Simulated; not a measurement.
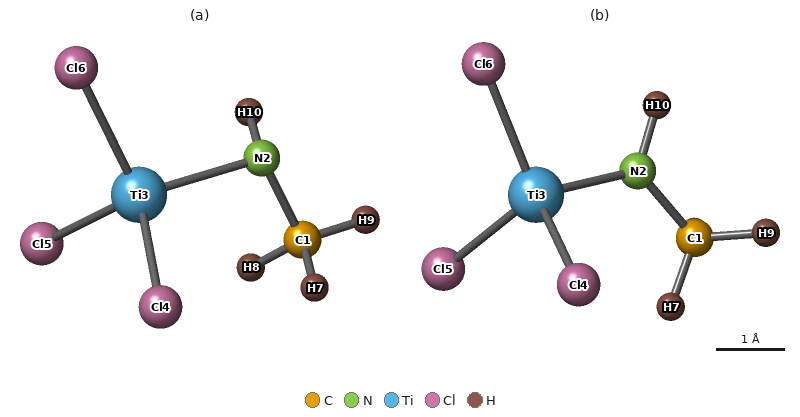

The structure of CH4Cl3NTi (coarse preliminary run) before (left) and after (right) a relaxation, at one scale.

A ball-and-stick model, seen at a tilt.

The start comes from a force field.

These are results of RKS PBE-D4/def2-SVP, not measurements. Set-up: force threshold 0.03 eV/Å; at most 200 steps.

Summarise the run.

After 15 accepted moves (17 points after the start) the energy has fallen by 26.2 kcal/mol. Largest force component: 2.7 eV/Å at the start, 0.027 eV/Å at the end. The line search rejected the trial steps at points 3, 9 of the run, counted from 0. The largest moves after the best rigid fit, 0.99 Å, are those of H7 and H8. Largest moves by element: H 0.99 Å, Cl 0.56 Å, N 0.42 Å, C 0.16 Å, Ti 0.05 Å. Some distances before and after: Ti3–H8 2.950 → 3.644 Å, N2–Ti3 2.079 → 1.841 Å, Ti3–Cl5 2.359 → 2.206 Å, Ti3–Cl6 2.346 → 2.195 Å. Among the angles between lasting bonds that change: C1–N2–Ti3 108.5° → 125.5°, Ti3–N2–H10 108.2° → 119.6°, C1–N2–H10 106.3° → 114.9°.

Cost: the run behind this (10 atoms in its input) needed 44 s (wall time) on 4 threads of Arm Neoverse V2. Command: `dft run in.yaml --threads 4 --pin off --events-out ev --progress --plain --max-ram 11315MiB`. The host was shared, and the program was a development build.
